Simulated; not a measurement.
# Bands of ZrSe₂ along high-symmetry lines

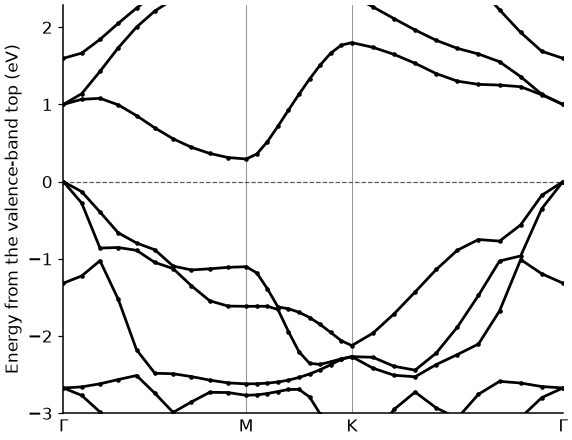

A single layer of ZrSe₂ with a hexagonal cell, 3.1 Å from its lowest to its highest nuclei, with a = 3.718 Å in the plane. These bands were taken from an LDA calculation by the program (a plane-wave cutoff of 420 eV and 6 × 6 × 1 k-points). Dots are the computed points. Zero is the top of the valence band.

Along this path the valence-band top lies at Γ and the conduction-band bottom at M. That makes an indirect gap of 0.29 eV. Vertical transitions start at 1.00 eV, at Γ. Gaps from LDA tend to fall short of measured ones, often by a third or more. The run leaves out spin–orbit coupling, which splits some of these bands by up to a few tenths of an eV.

The run (SCF and bands, LDA, ZrSe2, 3 atoms, k-mesh 6×6×1, cutoff 420 eV) took 2.8 s on 4 threads of Arm Neoverse V2, shared host.
